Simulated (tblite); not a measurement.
Run report: C5H13NSi2, saddle-point search

C5H13NSi2, SMILES C=CC[Si@@H]1C[C@@H]1N[SiH3], computed with GFN2-xTB saddle search (eigenvector following) and harmonic vibrations, gas phase (tblite 0.8.0).

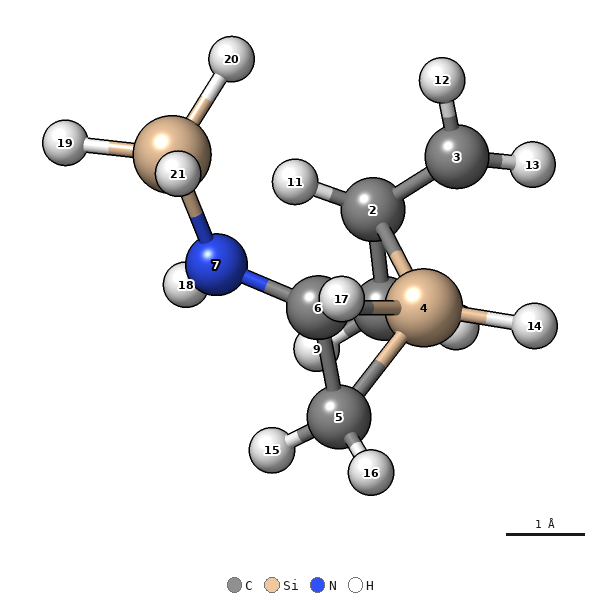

**Figure 1.** The input geometry (ball-and-stick view, seen at a tilt; atoms are numbered from 1 in the order of the input).

Input:
```
{"job": {"xc": "GFN2-xTB", "basis": "xTB", "kind": "saddle"}, "charge": 0, "multiplicity": 1}
C     -2.442415    -0.141354     0.137210
C     -1.460905    -1.053743     0.546300
C     -0.978092    -1.085958     1.862768
Si    -0.645498     0.848989     0.868009
C     -0.172918     2.031294    -0.561777
C      0.905468     0.977073    -0.209419
N      1.255415     0.037469    -1.229071
Si     2.581271    -1.041473    -1.129383
H     -2.722323    -0.098314    -0.900302
H     -3.217093     0.134693     0.830694
H     -0.889346    -1.570960    -0.213406
H     -0.231852    -1.826784     2.102961
H     -1.684204    -0.898528     2.658074
H     -0.977742     1.520909     2.104332
H     -0.549903     1.945634    -1.574725
H      0.123919     3.052552    -0.361220
H      1.804287     1.384705     0.237230
H      0.459284    -0.213504    -1.794892
H      2.537904    -1.774257    -2.393291
H      2.517443    -1.997778    -0.009981
H      3.787299    -0.230664    -0.970113
```

The first line tells a small driver script what to run in tblite; the rest is the geometry in Å.

Run on 1 CPU thread, shared host.

Launch command:
```bash
OMP_NUM_THREADS=1 python <driver script> task.json out
```

What the program printed:
```
step      E/eV     max force
  0    -641.70457   0.5126
  1    -641.77808   0.7223
  2    -641.90050   0.9647
  3    -642.04003   1.0498
  4    -642.22053   0.9426
  5    -642.42559   0.9486
  6    -642.67130   0.5427
  7    -642.82300   0.3679
  8    -642.92239   0.3012
  9    -642.98987   0.2563
 10    -643.03202   0.3876
 11    -643.07227   0.2838
 12    -643.10703   0.2360
 13    -643.13828   0.2076
 14    -643.16561   0.1760
 15    -643.18965   0.1762
 16    -643.21027   0.1322
 17    -643.22606   0.1746
 18    -643.23519   0.2544
 19    -643.24177   0.1614
 20    -643.24379   0.3524
 21    -643.24374   0.1036
 22    -643.24583   0.0915
 23    -643.24789   0.1077
 24    -643.24882   0.1125
 25    -643.24921   0.1329
 26    -643.25020   0.0961
 27    -643.25014   0.1040
 28    -643.24808   0.0402
 29    -643.24395   0.2689
 30    -643.24893   0.0185
 31    -643.24958   0.0142
 32    -643.25090   0.0276
 33    -643.25087   0.0340
 34    -643.25101   0.0403
 35    -643.25040   0.0748
 36    -643.25131   0.0163
 37    -643.25151   0.0128
 38    -643.25154   0.0166
 39    -643.25112   0.0316
 40    -643.25020   0.0248
 41    -643.24889   0.0100
 42    -643.24732   0.0258
 43    -643.24828   0.0073
 44    -643.24742   0.0101
 45    -643.24569   0.0200
 46    -643.24488   0.0073
 47    -643.24252   0.0414
 48    -643.24396   0.0092
 49    -643.24306   0.0110
 50    -643.24219   0.0100
 51    -643.24103   0.0120
 52    -643.23991   0.0187
 53    -643.23890   0.0146
 54    -643.23754   0.0498
 55    -643.23843   0.0254
 56    -643.23830   0.0110
 57    -643.23779   0.0117
 58    -643.23716   0.0100
 59    -643.23636   0.0314
 60    -643.23686   0.0093
 61    -643.23657   0.0045
 62    -643.23603   0.0112
 63    -643.23560   0.0104
 64    -643.23512   0.0293
 65    -643.23540   0.0116
 66    -643.23530   0.0020
lowest wavenumbers (cm-1): -42.6 45.2 61.6 110.3 124.4 155.0
```

Trajectory as extended XYZ (Å, eV, eV/Å), 5 of the 12 frames kept, from step=0 to step=66:
```
21
Properties=species:S:1:pos:R:3:forces:R:3 step=0 energy=-641.70457
C    -2.4424   -0.1414    0.1372    0.3800   0.2100   0.1530
C    -1.4609   -1.0537    0.5463    0.0040  -0.0070   0.0130
C    -0.9781   -1.0860    1.8628   -0.0570  -0.3920   0.2000
Si   -0.6455    0.8490    0.8680   -0.3070   0.1860  -0.3660
C    -0.1729    2.0313   -0.5618   -0.0200  -0.0040   0.0050
C     0.9055    0.9771   -0.2094    0.0080  -0.0030   0.0240
N     1.2554    0.0375   -1.2291    0.0010   0.0130   0.0070
Si    2.5813   -1.0415   -1.1294    0.0000   0.0040  -0.0010
H    -2.7223   -0.0983   -0.9003    0.0000   0.0060  -0.0080
H    -3.2171    0.1347    0.8307   -0.0100   0.0060   0.0060
H    -0.8893   -1.5710   -0.2134   -0.0150   0.0050  -0.0210
H    -0.2319   -1.8268    2.1030   -0.0140  -0.0010   0.0020
H    -1.6842   -0.8985    2.6581    0.0270  -0.0030   0.0020
H    -0.9777    1.5209    2.1043   -0.0060  -0.0070  -0.0100
H    -0.5499    1.9456   -1.5747   -0.0190   0.0090   0.0010
H     0.1239    3.0526   -0.3612   -0.0080  -0.0060  -0.0220
H     1.8043    1.3847    0.2372    0.0260  -0.0050  -0.0050
H     0.4593   -0.2135   -1.7949    0.0000   0.0060   0.0070
H     2.5379   -1.7743   -2.3933   -0.0030  -0.0090  -0.0190
H     2.5174   -1.9978   -0.0100   -0.0070  -0.0160   0.0190
H     3.7873   -0.2307   -0.9701    0.0180   0.0080   0.0130
21
Properties=species:S:1:pos:R:3:forces:R:3 step=18 energy=-643.23519
C    -2.0116   -0.0322    0.4002    0.0070  -0.0060   0.0330
C    -1.3943   -1.3651    0.6610    0.0340  -0.1010   0.2310
C    -1.3340   -1.9427    1.8522   -0.0220   0.0790  -0.2060
Si   -0.7024    1.3315    0.6675   -0.0040   0.0020  -0.0010
C    -0.1329    2.2908   -0.8546    0.0030  -0.0010   0.0050
C     0.8912    1.2531   -0.3671   -0.0050   0.0090  -0.0030
N     1.2150    0.1753   -1.2404   -0.0030  -0.0050  -0.0150
Si    2.5168   -0.9128   -0.9853   -0.0040   0.0050  -0.0050
H    -2.4084    0.0107   -0.6145    0.0080  -0.0090   0.0230
H    -2.8394    0.1421    1.0884    0.0290  -0.0050  -0.0130
H    -0.9269   -1.8388   -0.1931    0.0010  -0.0080   0.0410
H    -0.8427   -2.8888    2.0052   -0.0330   0.0210  -0.0220
H    -1.7792   -1.4888    2.7238   -0.0010  -0.0100  -0.0380
H    -0.6821    1.9611    1.9788    0.0010   0.0020  -0.0290
H    -0.5751    2.0752   -1.8188    0.0040   0.0100  -0.0070
H     0.1736    3.3243   -0.7868    0.0020   0.0040   0.0030
H     1.7962    1.6734    0.0572   -0.0030   0.0000  -0.0110
H     0.4032   -0.1538   -1.7408    0.0070   0.0050   0.0050
H     2.4319   -1.8262   -2.1243    0.0050   0.0070   0.0040
H     2.4568   -1.6746    0.2737   -0.0130   0.0020  -0.0040
H     3.7443   -0.1138   -0.9822   -0.0120  -0.0010   0.0090
21
Properties=species:S:1:pos:R:3:forces:R:3 step=36 energy=-643.25131
C    -1.9379   -0.0015    0.5323    0.0010  -0.0040  -0.0010
C    -1.3382   -1.3503    0.7396    0.0000  -0.0010   0.0040
C    -1.4961   -2.0861    1.8245    0.0010   0.0020   0.0010
Si   -0.6221    1.3738    0.6646   -0.0010  -0.0010   0.0000
C    -0.1580    2.2835   -0.9241    0.0000   0.0020   0.0010
C     0.9170    1.2954   -0.4501    0.0010   0.0000   0.0000
N     1.2384    0.1941   -1.2947    0.0120  -0.0110  -0.0010
Si    2.5274   -0.8951   -0.9773   -0.0100   0.0110   0.0030
H    -2.4103    0.0404   -0.4507    0.0060  -0.0050  -0.0030
H    -2.7127    0.1788    1.2776    0.0010  -0.0020  -0.0080
H    -0.7163   -1.7111   -0.0697    0.0040  -0.0010   0.0060
H    -1.0289   -3.0499    1.9321   -0.0010   0.0050   0.0060
H    -2.1047   -1.7546    2.6503   -0.0030   0.0010   0.0000
H    -0.5445    2.0833    1.9312    0.0000  -0.0030   0.0010
H    -0.6404    2.0176   -1.8565    0.0000   0.0030   0.0010
H     0.1240    3.3263   -0.9150    0.0000   0.0010   0.0030
H     1.8270    1.7572   -0.0831    0.0000   0.0000   0.0000
H     0.4254   -0.1494   -1.7836    0.0060   0.0040   0.0000
H     2.5014   -1.8092   -2.1175   -0.0020   0.0020  -0.0020
H     2.4037   -1.6568    0.2785   -0.0040   0.0050  -0.0140
H     3.7457   -0.0863   -0.9084   -0.0110  -0.0080   0.0010
21
Properties=species:S:1:pos:R:3:forces:R:3 step=48 energy=-643.24396
C    -1.9560    0.0210    0.5545   -0.0010  -0.0020  -0.0020
C    -1.3309   -1.3292    0.6475    0.0010  -0.0030   0.0040
C    -1.3200   -2.0805    1.7333   -0.0030   0.0030   0.0010
Si   -0.6439    1.4046    0.6467    0.0000  -0.0010   0.0000
C    -0.1692    2.2854   -0.9550    0.0000   0.0000   0.0010
C     0.9046    1.3105   -0.4542    0.0000   0.0000   0.0000
N     1.2367    0.1954   -1.2768    0.0000   0.0010  -0.0010
Si    2.4448   -0.9531   -0.8636    0.0000   0.0010  -0.0020
H    -2.5148    0.1032   -0.3790    0.0050  -0.0030   0.0000
H    -2.6610    0.1606    1.3741    0.0000  -0.0010  -0.0060
H    -0.8378   -1.6773   -0.2510    0.0020   0.0000   0.0090
H    -0.8384   -3.0429    1.7547   -0.0030   0.0030   0.0060
H    -1.7970   -1.7631    2.6467   -0.0030   0.0000  -0.0040
H    -0.5746    2.1484    1.8944    0.0000  -0.0020   0.0010
H    -0.6420    2.0010   -1.8868    0.0000   0.0020   0.0010
H     0.1080    3.3297   -0.9621    0.0000   0.0000   0.0020
H     1.8101    1.7802   -0.0856    0.0000   0.0000   0.0000
H     0.4394   -0.1221   -1.8077    0.0000   0.0010  -0.0010
H     2.4753   -1.8549   -2.0137    0.0000   0.0010  -0.0030
H     2.1816   -1.7184    0.3671    0.0010   0.0000  -0.0020
H     3.6851   -0.1984   -0.6835    0.0000   0.0010  -0.0030
21
Properties=species:S:1:pos:R:3:forces:R:3 step=66 energy=-643.23530
C    -1.9990    0.0840    0.6481    0.0000   0.0000  -0.0010
C    -1.4100   -1.2807    0.5358    0.0000   0.0000   0.0010
C    -1.2124   -2.0990    1.5531    0.0000   0.0000   0.0010
Si   -0.6614    1.4482    0.6417    0.0000   0.0000   0.0000
C    -0.1805    2.2340   -1.0062    0.0000   0.0000   0.0000
C     0.8932    1.2921   -0.4448    0.0000   0.0000   0.0000
N     1.2370    0.1384   -1.2050    0.0000   0.0000   0.0000
Si    2.4628   -0.9719   -0.7439    0.0000   0.0000  -0.0010
H    -2.7005    0.2498   -0.1707    0.0010  -0.0010  -0.0010
H    -2.5563    0.1690    1.5809    0.0000   0.0000  -0.0010
H    -1.1173   -1.5846   -0.4608    0.0010   0.0000   0.0000
H    -0.7681   -3.0708    1.4252    0.0000   0.0000   0.0020
H    -1.4914   -1.8281    2.5586   -0.0010   0.0000   0.0010
H    -0.5954    2.2777    1.8352    0.0000  -0.0010   0.0000
H    -0.6473    1.8928   -1.9220    0.0000   0.0010   0.0000
H     0.0946    3.2767   -1.0749    0.0000   0.0000   0.0010
H     1.7936    1.7852   -0.0945    0.0000   0.0000   0.0000
H     0.4439   -0.2161   -1.7181    0.0000   0.0010   0.0000
H     2.5131   -1.9173   -1.8577    0.0000   0.0000  -0.0010
H     2.2119   -1.6911    0.5161    0.0000   0.0000  -0.0010
H     3.6896   -0.1881   -0.5960    0.0000   0.0000   0.0000
```

Key numbers:

```json
{"quantity": "outcome", "value": "converged"}
{"quantity": "total energy", "value": "−643.2353 eV"}
{"quantity": "point group", "value": "C1"}
{"quantity": "wall time", "value": "19 s"}
{"quantity": "peak memory", "value": "0.2 GiB"}
```

Hardware: one thread of Arm Neoverse V2. The machine was shared with other jobs.
